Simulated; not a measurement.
# Si7Ge9: gaps at several levels of theory

Aim: the gap, band edges and levels at named points of Si7Ge9.

Computed with an electronic-structure code (DFT PBEsol, scalar-relativistic, plane waves, PAW, unless a step's input says otherwise).

That is the level of the relaxation; later steps name their own.

## (1) The starting structure

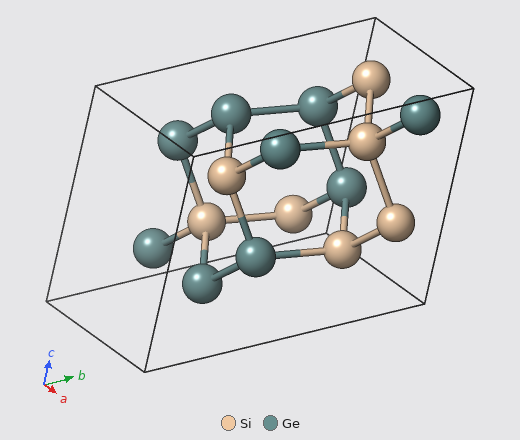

Start, viewed slightly off an axis; silicon light orange, germanium teal.

As a file:

```xyz
16
Lattice="0.0000 5.5569 5.5569 5.5569 0.0000 5.5569 5.5569 5.5569 0.0000" Properties=species:S:1:pos:R:3 pbc="T T T"
Si    4.1677    4.1677    4.1677
Ge    6.9461    6.9461    4.1677
Ge    6.9461    4.1677    6.9461
Si    9.7246    6.9461    6.9461
Ge    4.1677    6.9461    6.9461
Ge    6.9461    9.7246    6.9461
Si    6.9461    6.9461    9.7246
Ge    9.7246    9.7246    9.7246
Ge    2.7784    2.7784    2.7784
Ge    5.5569    5.5569    2.7784
Si    5.5569    2.7784    5.5569
Ge    8.3353    5.5569    5.5569
Ge    2.7784    5.5569    5.5569
Si    5.5569    8.3353    5.5569
Si    5.5569    5.5569    8.3353
Si    8.3353    8.3353    8.3353
```

## (2) A first look at the start

input.yaml

```yaml
crystal:
  lattice:
    - [0.0, 5.55688875, 5.55688875]
    - [5.55688875, 0.0, 5.55688875]
    - [5.55688875, 5.55688875, 0.0]
  atoms:
    - { symbol: Si, position: [0.375, 0.375, 0.375] }
    - { symbol: Ge, position: [0.375, 0.375, 0.875] }
    - { symbol: Ge, position: [0.375, 0.875, 0.375] }
    - { symbol: Si, position: [0.375, 0.875, 0.875] }
    - { symbol: Ge, position: [0.875, 0.375, 0.375] }
    - { symbol: Ge, position: [0.875, 0.375, 0.875] }
    - { symbol: Si, position: [0.875, 0.875, 0.375] }
    - { symbol: Ge, position: [0.875, 0.875, 0.875] }
    - { symbol: Ge, position: [0.25, 0.25, 0.25] }
    - { symbol: Ge, position: [0.25, 0.25, 0.75] }
    - { symbol: Si, position: [0.25, 0.75, 0.25] }
    - { symbol: Ge, position: [0.25, 0.75, 0.75] }
    - { symbol: Ge, position: [0.75, 0.25, 0.25] }
    - { symbol: Si, position: [0.75, 0.25, 0.75] }
    - { symbol: Si, position: [0.75, 0.75, 0.25] }
    - { symbol: Si, position: [0.75, 0.75, 0.75] }
basis:
  ecutwfc: 420
kpoints:
  mp_grid: { grid: [4, 4, 4] }
hamiltonian:
  xc: pbesol
scf:
  occupations: { method: gaussian, width: 0.1 }
output:
  forces: true
  stress: true
  eigenvalues: true
```

Run with:

```
$ dft run input.yaml --threads 4 --pin off --max-ram 10240MiB --backend cpu --events-out ev --progress --plain --runs-dir out
```

Log, shortened:

```text
[...]
SCF converged after 8 iterations
Free energy (F): -42631.559356 eV
[...]
E sigma→0 (E₀):  -42631.559332 eV
Entropy (-TS):   -0.000047 eV (-0.003 meV/atom)
Fermi energy:    7.762703 eV
[...]
--- Forces (eV/Å), atoms counted from 1 ---
  atom   1  Si     0.20815931    -0.22334650     0.20771080
  atom   2  Ge    -0.25486102     0.27092946     0.27016630
  atom   3  Ge    -0.48611981     0.01900383     0.01959662
  atom   4  Si    -0.01653884     0.43286294     0.00177780
  atom   5  Ge     0.52468896     0.01939062    -0.00189050
  atom   6  Ge    -0.02030421    -0.52296653    -0.02008913
  atom   7  Si    -0.22590342     0.20629446    -0.24455606
  atom   8  Ge     0.27466338    -0.25460929    -0.23229768
[...]
--- Stress (GPa, compression-positive) ---
        0.113341      -0.000052      -0.030422
       -0.000052       0.113144      -0.002275
       -0.030422      -0.002275       0.116898
  P = ⅓ Tr σ = 0.1145 GPa (1.145 kbar)
--- Band table (eV; the first three rows and the last of 36) ---
[...]
```

It took 24 s on 4 threads of Arm Neoverse V2, shared host; peak memory 1.4 GiB.

The probe gives pressure 0.1 GPa, largest force 0.53 eV/Å, gap on this mesh 0.41 eV. The gap decides the next run's mesh: 6×6×6 points and a smearing of 0.02 eV.

[end of part 1 of 3]
